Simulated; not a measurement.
# Hf5C3: stability and properties of the best candidate, part 3 of 4

A search for Hf5C3 left this cell lowest. How does it stand further tests, what are its properties?

DFT PBE, scalar-relativistic, plane waves, PAW. The steps go on from the part before.

## Step 5: Point at V/V0 = 0.97

The input, input.yaml:

```yaml
crystal:
  lattice:
    - [-1.7953976108, 2.9607584743, 5.9024466165]
    - [1.7953976108, -2.9607584743, 5.9024466165]
    - [1.7953976108, 2.9607584743, -5.9024466165]
  atoms:
    - { symbol: Hf, position: [0.604290376, 0.3521197437, 0.2521706323] }
    - { symbol: Hf, position: [0.0999491114, 0.3521197437, 0.7478293677] }
    - { symbol: Hf, position: [0.395709624, 0.6478802563, 0.7478293677] }
    - { symbol: Hf, position: [0.9000508886, 0.6478802563, 0.2521706323] }
    - { symbol: Hf, position: [0.5, 0.0, 0.5] }
    - { symbol: C, position: [0.3062091445, 0.8062091445, 0.5] }
    - { symbol: C, position: [0.6937908555, 0.1937908555, 0.5] }
    - { symbol: C, position: [0.0, 0.5, 0.5] }
basis:
  ecutwfc: 420
kpoints:
  mp_grid: { grid: [10, 10, 10] }
hamiltonian:
  xc: pbe
scf:
  occupations: { method: gaussian, width: 0.1 }
output:
  forces: true
  stress: true
  eigenvalues: true
relax:
  adjacent_minimum: "off"
  f_tol: 0.01
  max_steps: 30
  cell: { stress_tol: 0.1, fix: [volume] }
```

On the command line:

```bash
dft run input.yaml --threads 1 --pin off --max-ram 2560MiB --backend cpu --events-out ev --progress --plain --runs-dir out
```

Log:

```text
Warning: RAYON_NUM_THREADS=4 ignored (pool sized by the plan → 1); use --threads N
basis.fft_grid_basis auto: the FFT boxes are laid along the combinations [[1, 0, 1], [0, 1, 1], [0, 0, 1]] of the cell's own vectors, 5.922, 3.591 and 6.843 Å long. The dense box has 40×25×48 points. Along the cell's own vectors, as sized, it would have 48×48×48, 2.30 times as many. Of the 8 symmetry operations that the crystal satisfies within crystal.symmetry.tolerance (time reversal apart; of a slab, those that keep its plane) the dense box along the cell's own vectors carries 8, and the one as laid loses 6 of those. basis.fft_grid_basis: typed keeps the cell's own vectors: state it where this run's energies or levels are differenced outside the engine with another run's, or held beside a run that keeps those vectors.
Engine: dft, x86_64-unknown-linux-gnu
Pseudopotentials: kind: paw
Pseudopotential: Hf, paw, valence charge 26, recommended cutoff 420 eV (normal), Hf.paw
Pseudopotential: C, paw, valence charge 4, recommended cutoff 420 eV (normal), C.paw
Functional definition: PBE
  parameter kappa = 0.804
  parameter beta = 0.06672455060314922
  exchange = pbe_x(kappa = kappa, mu = beta*pi^2/3)
  correlation = pbe_c(beta = beta)
Crystal: 8 atoms, lattice volume = 125.503 Å³
Basis set: ecut = 420 eV, 2457 PW (Γ), FFT grids on a1+a3, a2+a3, a3, exchange–correlation on 80×50×96 points (8 copies of the dense FFT grid, shifted against one another)
Bands: 86, of which v1, the nominal top of the filled ones, is band 71 counted from 1 (70 counted from 0)
Symmetry: 8 space group operations
Space group: Immm (ITA 71), of the structure as read, at distance tolerance 5.0e-5 Å
k-points: 171 of 1000
Non-local potential: Hf, projectors of the file, l = 0: 3, l = 1: 2, l = 2: 2, l = 3: 3
Non-local potential: C, projectors of the file, l = 0: 2, l = 1: 2, l = 2: 1
PAW form: soft (Blöchl's): semilocal exchange-correlation on the pseudo side does not see the compensation charge
PAW one-centre angular grid: Hf, 590 points (default); XC on 64 Gauss nodes
PAW one-centre angular grid: C, 110 points (default); XC on 64 Gauss nodes
Initial density: superposition of atomic densities (neutral atoms: chi_scale 0, normalization atom), corrected by the library's trained network
Initial wavefunctions: pseudopotential atomic-orbital guess
Functional: x = pbe(κ = 0.804, μ = 0.2195149727645171), c = pbe(β = 0.06672455060314922)
SCF iter   1: F=—  HF=-79359.680569 eV  |F-HF|=—  |Δ(HF+E_count)|=         —  Δρ=6.14e-3  dr2=9.37e-2  ethr=1.77e-3  ⟨swp⟩=4.2  Hψ=43553  notcnv=0  defer=370
preconditioner: auto → Kerker (q_TF=auto, 2.785 Å⁻¹)  [metal: Δε(μ)=0.004 eV  Ē_g=17.060 eV  σ=0.100 eV  W_gap=0.02  n_scr=38 (ndim 8)  ℏωp=38.1 eV  f_vac=0.009  D(μ)=5.25/eV (n_scr^D=38)]
SCF iter   2: F=—  HF=-79359.669419 eV  |F-HF|=—  |Δ(HF+E_count)|=   1.12e-2  Δρ=3.32e-3  dr2=2.08e-2  ethr=6.60e-5  ⟨swp⟩=1.9  Hψ=18076  notcnv=0  defer=397
SCF iter   3: F=—  HF=-79359.667268 eV  |F-HF|=—  |Δ(HF+E_count)|=   2.15e-3  Δρ=1.02e-3  dr2=2.02e-3  ethr=1.47e-5  ⟨swp⟩=2.0  Hψ=17271  notcnv=0  defer=397
SCF iter   4: F=—  HF=-79359.666922 eV  |F-HF|=—  |Δ(HF+E_count)|=   3.46e-4  Δρ=5.30e-4  dr2=4.11e-4  ethr=1.42e-6  ⟨swp⟩=2.1  Hψ=24864  notcnv=0  defer=397
SCF iter   5: F=—  HF=-79359.666841 eV  |F-HF|=—  |Δ(HF+E_count)|=   8.07e-5  Δρ=2.25e-4  dr2=7.67e-5  ethr=2.89e-7  ⟨swp⟩=2.1  Hψ=22943  notcnv=0  defer=397
SCF iter   6: F=—  HF=-79359.666804 eV  |F-HF|=—  |Δ(HF+E_count)|=   3.73e-5  Δρ=6.89e-5  dr2=9.24e-6  ethr=5.40e-8  ⟨swp⟩=2.0  Hψ=19288  notcnv=0  defer=398
SCF iter   7: F=—  HF=-79359.666806 eV  |F-HF|=—  |Δ(HF+E_count)|=   1.97e-6  Δρ=2.84e-5  dr2=2.48e-6  ethr=6.51e-9  ⟨swp⟩=2.2  Hψ=25517  notcnv=0  defer=398
SCF iter   8: F=—  HF=-79359.666806 eV  |F-HF|=—  |Δ(HF+E_count)|=   3.43e-7  Δρ=1.72e-5  dr2=4.68e-7  ethr=1.75e-9  ⟨swp⟩=2.0  Hψ=25193  notcnv=0  defer=398
SCF iter   9: F=—  HF=-79359.666806 eV  |F-HF|=—  |Δ(HF+E_count)|=   5.57e-7  Δρ=7.84e-6  dr2=1.67e-7  ethr=7.04e-11  ⟨swp⟩=12.3  Hψ=85078  notcnv=0
SCF iter  10: F=-79359.666806 eV  HF=-79359.666806 eV  |F-HF|=3.33e-8  |Δ(HF+E_count)|=   2.76e-9  Δρ=3.76e-6  dr2=5.13e-8  ethr=7.04e-11  ⟨swp⟩=5.0  Hψ=55443  notcnv=0
SCF 1 converged in 10 iterations: F = -79359.666806 eV  dr2 = 5.13e-8
relax step   1: F+E_penalty+E_count = -79359.66680579 eV  Δ(F+E_penalty+E_count) = +0.000e0 eV  max|allowed force component| = 4.299e-2 eV/Å  Δτ_max = 0.0000 Å  P = +5.184 GPa  Ω = 125.503 Å³  fix = [volume]  reactions: volume +5.184 GPa  (10 SCF iters, dr2 threshold 1.00e-7 eV, accepted)
[... 15 lines left out ...]
relax step   2: F+E_penalty+E_count = -79359.66517396 eV  Δ(F+E_penalty+E_count) = +1.632e-3 eV  max|allowed force component| = 3.266e-1 eV/Å  Δτ_max = 0.0194 Å  P = +4.184 GPa  Ω = 125.503 Å³  fix = [volume]  (8 SCF iters, dr2 threshold 8.00e-7 eV, rejected (line search))
[... 15 lines left out ...]
relax step   3: F+E_penalty+E_count = -79359.67464951 eV  Δ(F+E_penalty+E_count) = -7.844e-3 eV  max|allowed force component| = 3.463e-2 eV/Å  Δτ_max = 0.0029 Å  P = +4.680 GPa  Ω = 125.503 Å³  energy of the carried Pulay correction = -5.972e-17 eV  fix = [volume]  reactions: volume +4.680 GPa  (12 SCF iters, accepted)
[... 10 lines left out ...]
relax step   4: F+E_penalty+E_count = -79359.67556284 eV  Δ(F+E_penalty+E_count) = -9.133e-4 eV  max|allowed force component| = 8.690e-3 eV/Å  Δτ_max = 0.0029 Å  P = +4.452 GPa  Ω = 125.503 Å³  energy of the carried Pulay correction = -5.972e-17 eV  fix = [volume]  reactions: volume +4.452 GPa  (6 SCF iters, dr2 threshold 3.70e-7 eV, accepted)
[... 12 lines left out ...]
relax step   5: F+E_penalty+E_count = -79359.67578432 eV  Δ(F+E_penalty+E_count) = -2.215e-4 eV  max|allowed force component| = 8.629e-3 eV/Å  Δτ_max = 0.0000 Å  P = +4.451 GPa  Ω = 125.503 Å³  fix = [volume]  reactions: volume +4.451 GPa  stress off target by 1.56e-2 GPa on what of the cell is left free  SCF on the basis re-selected at this cell (its energy is not comparable with the rows above)  (7 SCF iters)
basis re-selected at this cell: Δ(F+E_penalty+E_count) = -2.215e-4 eV, ΔP = -0.000 GPa vs the last step (what re-selecting the basis moved, of the pressure what is left beyond the Pulay correction that the steps carried, after the strain that the cell walked since its last selection, with what the two solves' SCF thresholds leave and, on support functions, any second-order correction that the steps lacked; it is no measure of the basis error at this ecutwfc). The dense FFT grid was sized anew with the basis: this SCF ran on 40×24×48 points, the steps before it on 40×25×48, so part of this shift can come from that change (see relax.cell in the input reference). This SCF's stress stands 1.56e-2 GPa from its target on what of the cell is left free (relax.cell.stress_tol is 1.00e-1 GPa) and its largest allowed force component is 8.63e-3 eV/Å (relax.f_tol is 1.00e-2 eV/Å): within both
SCF converged after 7 iterations
Free energy (F): -79359.675784 eV
Harris-Foulkes:  -79359.675784 eV  (|F-HF|=1.46e-10)
Internal energy: -79359.651039 eV  (E = F + TS)
E sigma→0 (E₀):  -79359.663412 eV
Entropy (-TS):   -0.024745 eV (-3.093 meV/atom)
Fermi energy:    19.164068 eV
--- Per-component energies (eV) ---
  E_band       = 270.902366
  E_kinetic    = 2393.344201
  E_local      = -27297.333624  (includes V_loc(G=0)·N_el)
  E_nonlocal   = -6139.504549
  E_hartree    = 12871.428138
  E_xc         = -1648.408907
  E_vxc        = -1515.273260  (∫ρ·V_xc dr)
  E_paw        = -34938.078936  (= ΣΔE_a)
  E_vpaw       = 7086.812175  (= ΣTr[D̂ρ^β])
  E_aug_tail   = 0.000012  (compensation charges beyond the density's cutoff)
  E_ewald      = -24601.097372
  E_smearing   = -0.024745  (= −TS)
  E_closure    = -0.000000  (closes the sum)
  Σ components = -79359.675784   (vs F -79359.675784, Δ=0.00e0)
--- Forces (eV/Å), atoms counted from 1 ---
  atom   1  Hf     0.00000000    -0.00862915    -0.00174140
  atom   2  Hf     0.00000000     0.00862915    -0.00174140
  atom   3  Hf     0.00000000     0.00862915     0.00174140
  atom   4  Hf     0.00000000    -0.00862915     0.00174140
  atom   5  Hf     0.00000000     0.00000000     0.00000000
  atom   6  C      0.00000000     0.00000000     0.00694703
  atom   7  C      0.00000000     0.00000000    -0.00694703
  atom   8  C      0.00000000     0.00000000     0.00000000
  max |Σ_I F_I| component: 8.67e-19 eV/Å
--- Stress (GPa, compression-positive) ---
        4.443670       0.000000       0.000000
        0.000000       4.443001       0.000000
        0.000000       0.000000       4.466709
  P = ⅓ Tr σ = 4.4511 GPa (44.511 kbar)
--- Band table (eV; the first three rows and the last of 171) ---
  k-point 0: bands = ["-42.3795", "-42.3212", "-42.3115", "-42.2738", "-42.1269", "-11.7139", "-11.4445", "-11.3965", "-11.3138", "-11.2109", "-11.2003", "-11.1811", "-11.1124", "-11.0395", "-10.9170", "-10.7200", "-10.6167", "-10.6117", "-10.5625", "-10.5529", "7.1083", "7.5876", "7.6640", "7.6730", "7.6798", "7.6816", "7.6816", "7.6908", "7.6951", "7.6973", "7.7001", "7.7009", "7.7084", "7.7085", "7.7122", "7.7186", "7.7211", "7.7232", "7.7258", "7.7277", "7.7296", "7.7414", "7.7483", "7.7543", "7.7625", "7.7729", "7.7820", "7.7928", "7.8407", "7.8521", "7.8712", "7.9094", "7.9148", "7.9327", "7.9522", "7.9777", "9.1040", "9.7605", "13.9526", "14.5652", "15.2996", "15.5310", "15.7925", "15.8806", "16.0095", "16.2549", "16.2897", "17.1465", "18.4861", "18.7382", "19.0417", "19.0749", "19.7686", "20.5507", "20.7764", "21.9700", "21.9899", "22.7759", "23.3840", "23.4436", "23.4683", "23.5459", "23.7864", "23.8816", "24.4993", "24.5571"]
[... 3 lines left out ...]
--- Relaxed structure (4 steps of the walk, 3 accepted, 1 SCFs on fresh bases) ---
  F+E_penalty+E_count = -79359.67578432 eV   max|allowed force component| = 8.629e-3 eV/Å   (the final SCF, on the basis selected at the relaxed cell)
  cell:  # Å, volume = 125.5035 Å³
    - [-1.779049523225369, 2.9604815849519275, 5.957242650310047]
    - [1.779049523225369, -2.9604815849519275, 5.957242650310047]
    - [1.779049523225369, 2.9604815849519275, -5.957242650310047]
  atoms:
    - { symbol: Hf, position: [0.6049687944903926, 0.3519094848947228, 0.25305930959566986] }
    - { symbol: Hf, position: [0.09885017529905304, 0.35190948489472285, 0.7469406904043301] }
    - { symbol: Hf, position: [0.39503120550960724, 0.6480905151052772, 0.7469406904043301] }
    - { symbol: Hf, position: [0.9011498247009471, 0.6480905151052772, 0.25305930959566986] }
    - { symbol: Hf, position: [0.5, -1.7220647686395354e-21, 0.5] }
    - { symbol: C, position: [0.30632556068217603, 0.8063255606821762, 0.5000000000000001] }
    - { symbol: C, position: [0.6936744393178238, 0.19367443931782383, 0.5] }
    - { symbol: C, position: [-1.1894852626126808e-20, 0.5, 0.5] }
```

It took 10 min on 1 thread of Intel Xeon 6975P-C (Granite Rapids), shared host; peak memory 1.4 GiB.

Relaxation path:

| step | energy from step 1 (eV/cell) | largest force component (eV/Å) | pressure (GPa) | volume (Å³) |
| --- | --- | --- | --- | --- |
| 1 | 0.0000 | 0.0430 | 5.18 | 125.50 |
| 2 | 0.0016 | 0.3266 | 4.18 | 125.50 |
| 3 | -0.0078 | 0.0346 | 4.68 | 125.50 |
| 4 | -0.0088 | 0.0087 | 4.45 | 125.50 |
| 5 | -0.0090 | 0.0086 | 4.45 | 125.50 |

Step 1 is the start. Step 5 repeats the geometry before it on a plane-wave basis chosen anew for that cell, so its energy need not be comparable with the rows above. Step 2 was tried and not accepted.

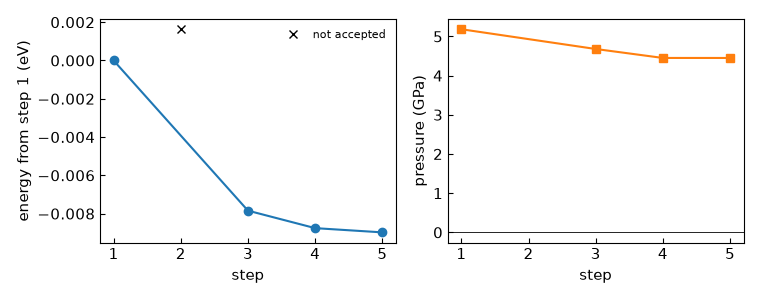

Energy and pressure along the relaxation.

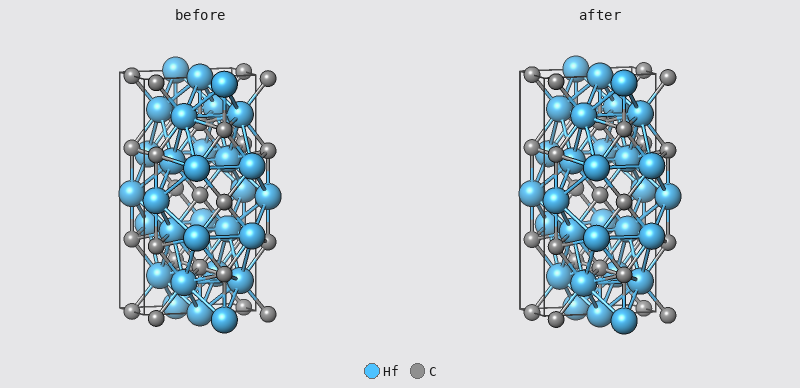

Before and after, at one scale. The change is too small to see at this scale.

Lengths and angles in the start's conventional setting:

|  | before | after | change |
| --- | --- | --- | --- |
| a (Å) | 3.591 | 3.558 | -0.9 % |
| b (Å) | 5.922 | 5.921 | 0.0 % |
| c (Å) | 11.805 | 11.914 | +0.9 % |
| volume (Å³/atom) | 15.69 | 15.69 | 0.0 % |
| shortest distance (Å) | 2.281 | 2.292 | +0.5 % |
| space group (0.01 Å) | Immm | Immm | same |

Forces and stress were held to the start's 8 operations: a distortion of lower symmetry was not tested.

[end of part 3 of 4]
